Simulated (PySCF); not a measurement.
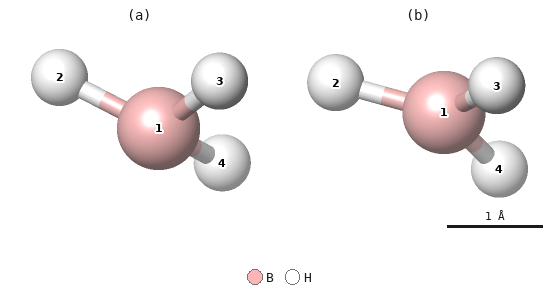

The structure of BH₃ before (left) and after (right) a relaxation, at one scale.

The picture is a ball-and-stick view, seen from a free direction.

It is one of the separated reactants of a reaction.

The calculation used RKS PBE0-D4/def2-TZVP, density fitting (PySCF). 

Q: Describe what moved and what it gained.

A: Over 6 geometry steps the energy falls by 38.6 kJ/mol. B1 moves most after the best rigid fit: 0.20 Å. Largest moves by element: B 0.20 Å, H 0.07 Å. Some distances before and after: B1–H3 1.207 → 1.193 Å, B1–H2 1.202 → 1.193 Å. Bond angles that change, for instance: H3–B1–H4 113.7° → 120.0°, H2–B1–H3 116.2° → 120.0°.

Timing: the PBE0-D4/def2-TZVP relaxation behind this (4 atoms in its input) took 5.5 s of wall time on 4 threads of AMD EPYC 7B13. The host was shared, so the time is rough.
